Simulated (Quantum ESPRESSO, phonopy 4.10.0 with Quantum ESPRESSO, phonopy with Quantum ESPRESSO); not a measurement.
# MoS2, 1 layer: zone-centre modes from displaced atoms

Is this structure of MoS2, 1 layer stable at the zone centre?

Calculated with Quantum ESPRESSO 7.5; DFT PBEsol+D3, plane waves, GBRV ultrasoft pseudopotentials (first level).

### Step 1. Set-up

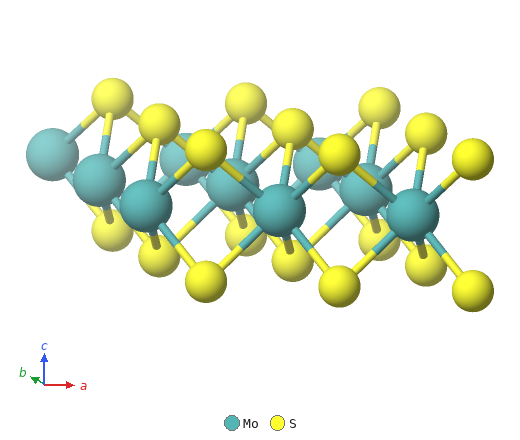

The cell as given, slightly off an axis (molybdenum teal, sulfur yellow). 3×3×1 cells are drawn.

The cell holds 3 atoms: 1 Mo and 2 S. Its edges and angles: a = 3.160 Å, b = 3.160 Å, c = 18.140 Å, α = 90.0°, β = 90.0°, γ = 120.0°. Vacuum lies along c.

### Step 2. Relaxing the cell, Quantum ESPRESSO PBEsol+D3

A level has its own equilibrium cell, which is sought here; levels that aren't relaxed below take the first one's cell. Plane waves with GBRV ultrasoft potentials: the basis doesn't move with the atoms and converges with the cutoff.

File relax.py:

```python
import os
import numpy as np
from ase.io import read, write
from ase.calculators.espresso import Espresso, EspressoProfile
from ase.constraints import FixSymmetry
from ase.optimize import BFGS
from ase.filters import FrechetCellFilter

def calculator(label):
    return Espresso(profile=EspressoProfile(command='mpirun -n 4 pw.x -nk 4', pseudo_dir=os.path.abspath('pseudo')), directory=label,
                    pseudopotentials={'Mo': 'Mo.upf', 'S': 'S.upf'}, kpts=(9, 9, 1),
                    input_data=dict(ecutwfc=54.0, ecutrho=324.0, occupations='smearing', smearing='gaussian', degauss=0.002, conv_thr=1e-10,
                                    mixing_beta=0.7, electron_maxstep=200, tprnfor=True, tstress=True, vdw_corr='dft-d3', dftd3_version=3))

atoms = read('POSCAR')
atoms.set_constraint(FixSymmetry(atoms, symprec=1e-3))
atoms.calc = calculator('relax')
opt = BFGS(FrechetCellFilter(atoms, mask=[1, 1, 0, 0, 0, 1]), trajectory='relax.traj')
if not opt.run(fmax=0.002, steps=80):
    raise RuntimeError('relaxation not converged')
print('cell', atoms.cell.cellpar().round(4), 'volume per atom', round(atoms.get_volume() / len(atoms), 4))
```

File POSCAR:

```
Mo S 
 1.0000000000000000
     1.5800000000000001   -2.7366402759588260    0.0000000000000000
     1.5800000000000001    2.7366402759588260    0.0000000000000000
     0.0000000000000000    0.0000000000000000   18.1400000000000006
 Mo  S  
   1   2
Direct
  0.3333333333333332  0.6666666666666665  0.5000000000000000
  0.6666666666666665  0.3333333333333333  0.5865490628445424
  0.6666666666666665  0.3333333333333333  0.4134509371554576
```

The run is started by

```
$ python relax.py
```

What it wrote:

```text
[clock times left out]
Step          Energy          fmax
BFGS:    0    -2552.449098        0.459174
BFGS:    1    -2552.458049        0.340392
BFGS:    2    -2552.466180        0.088467
BFGS:    3    -2552.466440        0.070969
BFGS:    4    -2552.467239        0.004657
BFGS:    5    -2552.467240        0.000447
cell [  3.1275   3.1275  18.14    90.      90.     120.    ] volume per atom 51.2216
```

It took 2 min on 4 MPI ranks of Arm Neoverse V1, shared host.

Step by step:

```csv
step,energy less that of the first step (eV),largest force (eV/Å),volume (Å³)
1,0.0000,0.4019,156.87
2,-0.0090,0.2516,156.19
3,-0.0171,0.0885,154.53
4,-0.0173,0.0710,154.45
5,-0.0181,0.0031,153.70
6,-0.0181,0.0004,153.66
```

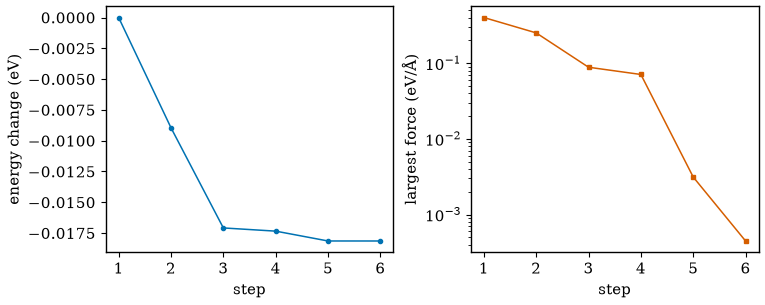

Energy and largest force along the relaxation.

```csv
cell as run,before,after,change
a (Å),3.160,3.128,-1.0 %
b (Å),3.160,3.128,-1.0 %
```

The relaxed structure:

```
Mo S
1.0
     1.56377   -2.70853    0.00000
     1.56377    2.70853    0.00000
     0.00000    0.00000   18.14000
Mo S
1 2
Direct
  0.33333 0.66667 0.50000
  0.66667 0.33333 0.58600
  0.66667 0.33333 0.41400
```

Worked out from the results:

```yaml
area_per_atom: 2.824 Å²
```

The cutoff is raised for this step, since the stress converges more slowly than the forces and a low one would shrink the cell.

### Step 3. Forces on displaced atoms, Quantum ESPRESSO PBEsol+D3 (own cell)

At the zone centre all cells move alike, so single atoms of the unit cell are moved, by 0.02 Å along the few directions that symmetry leaves unlike. In this tall cell the chosen directions point almost along c, so the in-plane shifts are only some thousandths of an Å and the in-plane and shear modes carry more noise.

File forces.py:

```python
import os
import numpy as np
from ase.io import read, write
from ase.calculators.espresso import Espresso, EspressoProfile
from glob import glob

def calculator(label):
    return Espresso(profile=EspressoProfile(command='mpirun -n 4 pw.x -nk 4', pseudo_dir=os.path.abspath('pseudo')), directory=label,
                    pseudopotentials={'Mo': 'Mo.upf', 'S': 'S.upf'}, kpts=(9, 9, 1),
                    input_data=dict(ecutwfc=40.0, ecutrho=240.0, occupations='smearing', smearing='gaussian', degauss=0.002, conv_thr=1e-10,
                                    mixing_beta=0.7, electron_maxstep=200, tprnfor=True, tstress=False, vdw_corr='dft-d3', dftd3_version=3))

forces = []
for name in sorted(glob('POSCAR-*')):
    atoms = read(name, format='vasp')
    atoms.calc = calculator(name.replace('POSCAR', 'disp'))
    forces.append(atoms.get_forces())
    print(name, 'energy', round(atoms.get_potential_energy(), 6), 'eV  largest force', round(float(abs(forces[-1]).max()), 5), 'eV/A', flush=True)
np.save('forces.npy', np.array(forces))
```

File POSCAR:

```
Mo S 
 1.0000000000000000
     1.5637713164492768   -2.7085313715090171    0.0000000000000000
     1.5637713164492772    2.7085313715090167    0.0000000000000000
     0.0000000000000000    0.0000000000000000   18.1400000000000006
 Mo  S  
   1   2
Direct
  0.3333333333333333  0.6666666666666666  0.5000000000000000
  0.6666666666666666  0.3333333333333333  0.5859987000000000
  0.6666666666666666  0.3333333333333333  0.4140013000000000
```

File displace.py:

```python
import phonopy
from phonopy.interface.calculator import read_crystal_structure, write_supercells_with_displacements

cell, info = read_crystal_structure('POSCAR', interface_mode='vasp')
ph = phonopy.Phonopy(cell, supercell_matrix=[1, 1, 1], primitive_matrix='P')
ph.generate_displacements(distance=0.02)
write_supercells_with_displacements('vasp', ph.supercell, ph.supercells_with_displacements)
ph.save('phonopy_disp.yaml')
print(len(ph.supercells_with_displacements), 'displaced supercells of', len(ph.supercell), 'atoms')
```

The run is started by

```
$ python displace.py
$ python forces.py
```

What it wrote:

```text
POSCAR-001 energy -2552.447456 eV  largest force 0.63231 eV/A
POSCAR-002 energy -2552.450326 eV  largest force 0.3442 eV/A
POSCAR-003 energy -2552.45028 eV  largest force 0.35741 eV/A
```

It took 69 s on 4 MPI ranks.

The largest force components lie between 0.34 and 0.63 eV/Å. The forces are taken at 40 Ry, well under the cutoff of the relaxation, so they carry a larger basis error.

### Step 4. Force constants by phonopy, Quantum ESPRESSO PBEsol+D3 (own cell)

Forces over shifts give the constants, symmetry fills in the rest, and the drift of the forces is removed so that the acoustic modes vanish at Γ.

File phonons.py:

```python
import numpy as np
import phonopy

ph = phonopy.load('phonopy_disp.yaml', produce_fc=False, is_nac=False)
f = np.load('forces.npy')
ph.forces = f - f.mean(axis=1, keepdims=True)
ph.produce_force_constants()
ph.symmetrize_force_constants()
ph.run_qpoints([[0, 0, 0]])
print('THz', np.round(ph.qpoints.frequencies[0], 3))
ph.set_irreps([0, 0, 0], degeneracy_tolerance=0.05)
ph.show_irreps()
```

The run is started by

```
$ python phonons.py
```

What it wrote:

```text
THz [ 0.     0.     0.     8.638  8.638 11.68  11.68  12.223 14.276]

-------------------------------
  Irreducible representations
-------------------------------
q-point: [0. 0. 0.]
Point group: -6m2
Point group at q-point: -6m2

Original rotation matrices:

     1         2         3         4         5         6
 --------  --------  --------  --------  --------  --------
  1  0  0  -1  1  0   0 -1  0   1  0  0  -1  1  0   0 -1  0
  0  1  0  -1  0  0   1 -1  0   0  1  0  -1  0  0   1 -1  0
  0  0  1   0  0 -1   0  0  1   0  0 -1   0  0  1   0  0 -1

     7         8         9        10        11        12
 --------  --------  --------  --------  --------  --------
  0 -1  0   1  0  0  -1  1  0   0 -1  0   1  0  0  -1  1  0
 -1  0  0   1 -1  0   0  1  0  -1  0  0   1 -1  0   0  1  0
  0  0 -1   0  0  1   0  0 -1   0  0  1   0  0 -1   0  0  1

Transformation matrix:

 1.000  0.000  0.000
 0.000  1.000  0.000
 0.000  0.000  1.000

Rotation matrices after transformation matrix:

     E        S3        C3        sgh       C3        S3
 --------  --------  --------  --------  --------  --------
  1  0  0  -1  1  0   0 -1  0   1  0  0  -1  1  0   0 -1  0
  0  1  0  -1  0  0   1 -1  0   0  1  0  -1  0  0   1 -1  0
  0  0  1   0  0 -1   0  0  1   0  0 -1   0  0  1   0  0 -1

    C'2       sgv       C'2       sgv       C'2       sgv
 --------  --------  --------  --------  --------  --------
  0 -1  0   1  0  0  -1  1  0   0 -1  0   1  0  0  -1  1  0
 -1  0  0   1 -1  0   0  1  0  -1  0  0   1 -1  0   0  1  0
  0  0 -1   0  0  1   0  0 -1   0  0  1   0  0 -1   0  0  1

Character table:

  1 (   0.000): Not found. Try adjusting tolerance value in IRREPS.
    ( 3,   0.0) ( 2, 180.0) ( 0,   0.0) ( 1,   0.0) ( 0,   0.0) ( 2, 180.0)
    ( 1, 180.0) ( 1,   0.0) ( 1, 180.0) ( 1,   0.0) ( 1, 180.0) ( 1,   0.0)

  4 (   8.638): E''
    ( 2,   0.0) ( 1,   0.0) ( 1, 180.0) ( 2, 180.0) ( 1, 180.0) ( 1,   0.0)
    ( 0,   0.0) ( 0,   0.0) ( 0,   0.0) ( 0,   0.0) ( 0,   0.0) ( 0,   0.0)

  6 (  11.680): E'
    ( 2,   0.0) ( 1, 180.0) ( 1, 180.0) ( 2,   0.0) ( 1, 180.0) ( 1, 180.0)
    ( 0,   0.0) ( 0,   0.0) ( 0,   0.0) ( 0,   0.0) ( 0,   0.0) ( 0,   0.0)

  8 (  12.223): A1'
    ( 1,   0.0) ( 1,   0.0) ( 1,   0.0) ( 1,   0.0) ( 1,   0.0) ( 1,   0.0)
    ( 1,   0.0) ( 1,   0.0) ( 1,   0.0) ( 1,   0.0) ( 1,   0.0) ( 1,   0.0)

  9 (  14.276): A2''
    ( 1,   0.0) ( 1, 180.0) ( 1,   0.0) ( 1, 180.0) ( 1,   0.0) ( 1, 180.0)
    ( 1, 180.0) ( 1,   0.0) ( 1, 180.0) ( 1,   0.0) ( 1, 180.0) ( 1,   0.0)
```

Numbers from this step:

| Property | Result |
| --- | --- |
| highest optical zone-centre mode (no LO-TO term) | 476.2 cm⁻¹ |
| lowest optical zone-centre mode | 288.1 cm⁻¹ |

No LO-TO term; unit eigenvectors of the mass-weighted matrix. The modes at Γ (shares of kinetic energy by element, %):

```csv
mode,frequency (cm⁻¹),Mo %,S %
1,0.0,60,40
2,0.0,60,40
3,0.0,60,40
4,288.1,0,100
5,288.1,0,100
6,389.6,40,60
7,389.6,40,60
8,407.7,0,100
9,476.2,40,60
```

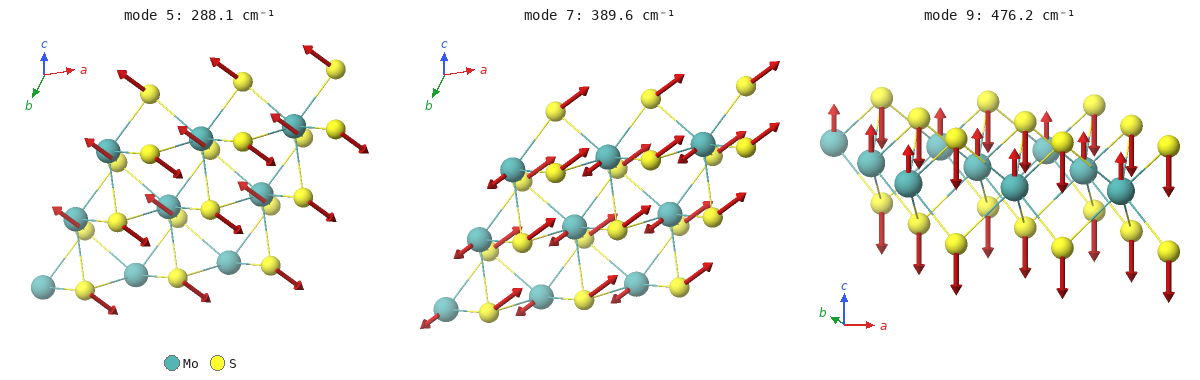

Displacement patterns of modes 5, 7 and 9 at Γ; arrows are exaggerated. 3×3×1 cells are drawn.

The lowest optical mode at Γ lies at 288 cm⁻¹.

### Step 5. The level's own cell, Quantum ESPRESSO LDA

A level has its own equilibrium cell, which is sought here; levels that aren't relaxed below take the first one's cell. Plane waves with JTH PAW potentials: the basis doesn't move with the atoms and converges with the cutoff.

The potential files change with the level, under the same file names as before.

This step: DFT LDA, scalar-relativistic, plane waves, JTH PAW pseudopotentials (Quantum ESPRESSO 7.5).

relax.py: that of step 2 with these lines changed.

```diff
@@ -11,4 +11,4 @@
                     pseudopotentials={'Mo': 'Mo.upf', 'S': 'S.upf'}, kpts=(9, 9, 1),
-                    input_data=dict(ecutwfc=54.0, ecutrho=324.0, occupations='smearing', smearing='gaussian', degauss=0.002, conv_thr=1e-10,
-                                    mixing_beta=0.7, electron_maxstep=200, tprnfor=True, tstress=True, vdw_corr='dft-d3', dftd3_version=3))
+                    input_data=dict(ecutwfc=54.0, ecutrho=270.0, occupations='smearing', smearing='gaussian', degauss=0.002, conv_thr=1e-10,
+                                    mixing_beta=0.7, electron_maxstep=200, tprnfor=True, tstress=True))
```

POSCAR is that of step 3.

The run is started by

```
$ python relax.py
```

What it wrote:

```text
[clock times left out]
Step          Energy          fmax
BFGS:    0    -6576.056459        0.194950
BFGS:    1    -6576.057832        0.126146
BFGS:    2    -6576.058829        0.008006
BFGS:    3    -6576.058831        0.006276
BFGS:    4    -6576.058831        0.004589
BFGS:    5    -6576.058834        0.001802
cell [  3.1204   3.1204  18.14    90.      90.     120.    ] volume per atom 50.9892
```

Run time: 73 s. Hardware: 4 MPI ranks.

Relaxation path:

```csv
step,energy less that of the first step (eV),largest force (eV/Å),volume (Å³)
1,0.0000,0.1950,153.66
2,-0.0014,0.1261,153.45
3,-0.0024,0.0080,153.04
4,-0.0024,0.0049,153.03
5,-0.0024,0.0006,153.00
6,-0.0024,0.0018,152.97
```

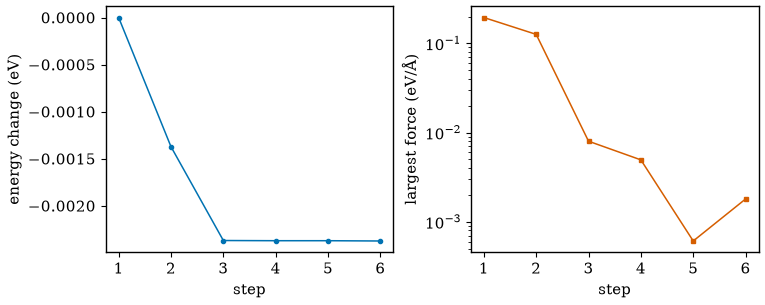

Energy and largest force along the relaxation.

```csv
cell as run,before,after,change
a (Å),3.128,3.120,-0.2 %
b (Å),3.128,3.120,-0.2 %
```

The relaxed structure:

```
Mo S
1.0
     1.56022   -2.70238    0.00000
     1.56022    2.70238    0.00000
     0.00000    0.00000   18.14000
Mo S
1 2
Direct
  0.33333 0.66667 0.50000
  0.66667 0.33333 0.58559
  0.66667 0.33333 0.41441
```

Worked out from the results:

```yaml
area_per_atom: 2.811 Å²
```

The cutoff is raised for this step, since the stress converges more slowly than the forces and a low one would shrink the cell.

### Step 6. Displaced cells, Quantum ESPRESSO LDA (own cell)

In this tall cell the chosen directions point almost along c, so the in-plane shifts are only some thousandths of an Å and the in-plane and shear modes carry more noise.

forces.py: that of step 3 with these lines changed.

```diff
@@ -9,4 +9,4 @@
                     pseudopotentials={'Mo': 'Mo.upf', 'S': 'S.upf'}, kpts=(9, 9, 1),
-                    input_data=dict(ecutwfc=40.0, ecutrho=240.0, occupations='smearing', smearing='gaussian', degauss=0.002, conv_thr=1e-10,
-                                    mixing_beta=0.7, electron_maxstep=200, tprnfor=True, tstress=False, vdw_corr='dft-d3', dftd3_version=3))
+                    input_data=dict(ecutwfc=40.0, ecutrho=200.0, occupations='smearing', smearing='gaussian', degauss=0.002, conv_thr=1e-10,
+                                    mixing_beta=0.7, electron_maxstep=200, tprnfor=True, tstress=False))
```

File POSCAR:

```
Mo S 
 1.0000000000000000
     1.5602200256963845   -2.7023803554925574    0.0000000000000000
     1.5602200256963845    2.7023803554925574    0.0000000000000000
     0.0000000000000000    0.0000000000000000   18.1400000000000006
 Mo  S  
   1   2
Direct
  0.3333333333333333  0.6666666666666666  0.5000000000000000
  0.6666666666666666  0.3333333333333333  0.5855945000000000
  0.6666666666666666  0.3333333333333333  0.4144055000000000
```

displace.py is that of step 3.

The run is started by

```
$ python displace.py
$ python forces.py
```

What it wrote:

```text
POSCAR-001 energy -6576.041518 eV  largest force 0.63718 eV/A
POSCAR-002 energy -6576.044477 eV  largest force 0.34435 eV/A
POSCAR-003 energy -6576.044225 eV  largest force 0.36821 eV/A
```

The job ended after 60 s (4 MPI ranks).

The largest force components lie between 0.34 and 0.64 eV/Å. The forces are taken at 40 Ry, well under the cutoff of the relaxation, so they carry a larger basis error.

### Step 7. From forces to phonons, Quantum ESPRESSO LDA (own cell)

phonons.py is that of step 4.

The run is started by

```
$ python phonons.py
```

What it wrote:

```text
THz [-0.    -0.     0.     8.703  8.703 11.777 11.777 12.345 14.335]

-------------------------------
  Irreducible representations
-------------------------------
q-point: [0. 0. 0.]
Point group: -6m2
Point group at q-point: -6m2

Original rotation matrices:

     1         2         3         4         5         6
 --------  --------  --------  --------  --------  --------
  1  0  0  -1  1  0   0 -1  0   1  0  0  -1  1  0   0 -1  0
  0  1  0  -1  0  0   1 -1  0   0  1  0  -1  0  0   1 -1  0
  0  0  1   0  0 -1   0  0  1   0  0 -1   0  0  1   0  0 -1

     7         8         9        10        11        12
 --------  --------  --------  --------  --------  --------
  0 -1  0   1  0  0  -1  1  0   0 -1  0   1  0  0  -1  1  0
 -1  0  0   1 -1  0   0  1  0  -1  0  0   1 -1  0   0  1  0
  0  0 -1   0  0  1   0  0 -1   0  0  1   0  0 -1   0  0  1

Transformation matrix:

 1.000 -0.000  0.000
-0.000  1.000  0.000
 0.000  0.000  1.000

Rotation matrices after transformation matrix:

     E        S3        C3        sgh       C3        S3
 --------  --------  --------  --------  --------  --------
  1  0  0  -1  1  0   0 -1  0   1  0  0  -1  1  0   0 -1  0
  0  1  0  -1  0  0   1 -1  0   0  1  0  -1  0  0   1 -1  0
  0  0  1   0  0 -1   0  0  1   0  0 -1   0  0  1   0  0 -1

    C'2       sgv       C'2       sgv       C'2       sgv
 --------  --------  --------  --------  --------  --------
  0 -1  0   1  0  0  -1  1  0   0 -1  0   1  0  0  -1  1  0
 -1  0  0   1 -1  0   0  1  0  -1  0  0   1 -1  0   0  1  0
  0  0 -1   0  0  1   0  0 -1   0  0  1   0  0 -1   0  0  1

Character table:

  1 (  -0.000): Not found. Try adjusting tolerance value in IRREPS.
    ( 3,   0.0) ( 2, 180.0) ( 0,   0.0) ( 1,   0.0) ( 0,   0.0) ( 2, 180.0)
    ( 1, 180.0) ( 1,   0.0) ( 1, 180.0) ( 1,   0.0) ( 1, 180.0) ( 1,   0.0)

  4 (   8.703): E''
    ( 2,   0.0) ( 1,   0.0) ( 1, 180.0) ( 2, 180.0) ( 1, 180.0) ( 1,   0.0)
    ( 0,   0.0) ( 0,   0.0) ( 0,   0.0) ( 0,   0.0) ( 0,   0.0) ( 0,   0.0)

  6 (  11.777): E'
    ( 2,   0.0) ( 1, 180.0) ( 1, 180.0) ( 2,   0.0) ( 1, 180.0) ( 1, 180.0)
    ( 0,   0.0) ( 0,   0.0) ( 0,   0.0) ( 0,   0.0) ( 0,   0.0) ( 0,   0.0)

  8 (  12.345): A1'
    ( 1,   0.0) ( 1,   0.0) ( 1,   0.0) ( 1,   0.0) ( 1,   0.0) ( 1,   0.0)
    ( 1,   0.0) ( 1,   0.0) ( 1,   0.0) ( 1,   0.0) ( 1,   0.0) ( 1,   0.0)

  9 (  14.335): A2''
    ( 1,   0.0) ( 1, 180.0) ( 1,   0.0) ( 1, 180.0) ( 1,   0.0) ( 1, 180.0)
    ( 1, 180.0) ( 1,   0.0) ( 1, 180.0) ( 1,   0.0) ( 1, 180.0) ( 1,   0.0)
```

Numbers from this step:

* highest optical zone-centre mode (no LO-TO term): 478.2 cm⁻¹
* lowest optical zone-centre mode: 290.3 cm⁻¹

No LO-TO term; unit eigenvectors of the mass-weighted matrix. Modes at Γ, with each element's share of the kinetic energy:

```csv
mode,frequency (cm⁻¹),Mo %,S %
1,0.0,60,40
2,0.0,60,40
3,0.0,60,40
4,290.3,0,100
5,290.3,0,100
6,392.9,40,60
7,392.9,40,60
8,411.8,0,100
9,478.2,40,60
```

The highest optical mode goes from 476.2 cm⁻¹ in the first level to 478.2 cm⁻¹, in a cell 0.5 % smaller.

### Step 8. The two compared: Quantum ESPRESSO PBEsol+D3 GBRV ultrasoft 40 (own cell) and Quantum ESPRESSO LDA JTH PAW 40 (own cell)

Modes are matched by rank at each shared wavevector, so modes of unlike symmetry can be paired where their order differs.

Numbers from this step:

```
root-mean-square difference : 2.91 cm⁻¹
largest difference          : 4.07 cm⁻¹
```

Mode numbers are those of the first run; the acoustic modes at Γ are left out. Frequencies side by side, by row:

```csv
q (reciprocal lattice),mode,Quantum ESPRESSO PBEsol+D3 GBRV ultrasoft 40 (own cell) (cm⁻¹),Quantum ESPRESSO LDA JTH PAW 40 (own cell) (cm⁻¹)
0 0 0,4,288.1,290.3
0 0 0,5,288.1,290.3
0 0 0,6,389.6,392.9
0 0 0,7,389.6,392.9
0 0 0,8,407.7,411.8
0 0 0,9,476.2,478.2
```

The largest difference on the solved modes is 4.1 cm⁻¹, 0.85 % of the first level's highest frequency, between 408 and 412 cm⁻¹ as paired by rank.

### Step 9. The ladder

Results and cost are set side by side.

Optical modes at the zone centre, no LO-TO term; the CPU times of displaced-cell rows hold their relaxation where they had one. Levels:

```csv
level,volume (Å³/atom),highest (cm⁻¹),median (cm⁻¹),lowest optical (cm⁻¹),imaginary modes,CPU time (s)
Quantum ESPRESSO PBEsol+D3 GBRV ultrasoft 40 (own cell),51.22,476.2,389.6,288.1,0,743.4
Quantum ESPRESSO LDA JTH PAW 40 (own cell),50.99,478.2,392.9,290.3,0,525.6
```

The highest mode spans 476.2 to 478.2 cm⁻¹ over the rows.

### Step 10. Results

```
space group after relaxation                                                             : P-6m2
highest and lowest optical mode, Quantum ESPRESSO PBEsol+D3 GBRV ultrasoft 40 (own cell) : 476 and 288 cm⁻¹
highest and lowest optical mode, Quantum ESPRESSO LDA JTH PAW 40 (own cell)              : 478 and 290 cm⁻¹
highest optical zone-centre mode (no LO-TO term) (first level)                           : 476.2 cm⁻¹
```

In words: With Quantum ESPRESSO PBEsol+D3 the optical modes of MoS2 at the zone centre run from 288 to 476 cm⁻¹, so it is stable at Γ. Each in its own relaxed cell, Quantum ESPRESSO LDA JTH PAW 40 misses Quantum ESPRESSO PBEsol+D3 GBRV ultrasoft 40 by 0.61 % of its highest frequency (root mean square). Where modes are paired by rank, a crossing of modes can hide larger changes than these shares show. No row of the table has an imaginary mode at the zone centre; other wavevectors were not solved. These are harmonic frequencies at zero temperature: anharmonic shifts and linewidths and thermal expansion are left out. The sheet is repeated along c with vacuum between and no cut of the Coulomb interaction. The cell holds a single layer. Volumes include the vacuum, so their changes are changes of area.

[Host names and launcher messages were left out of these logs when they were recorded.]

[Logs are printed without paths, hosts, clocks, repeated set-up lines and the standing remarks that a program may print on its own settings, such as how far it seeks lower states.]

[Hosts, paths, dates, database ids (printed as entryN), source tags and the programs' standing remarks are cut or masked in the printed files.]
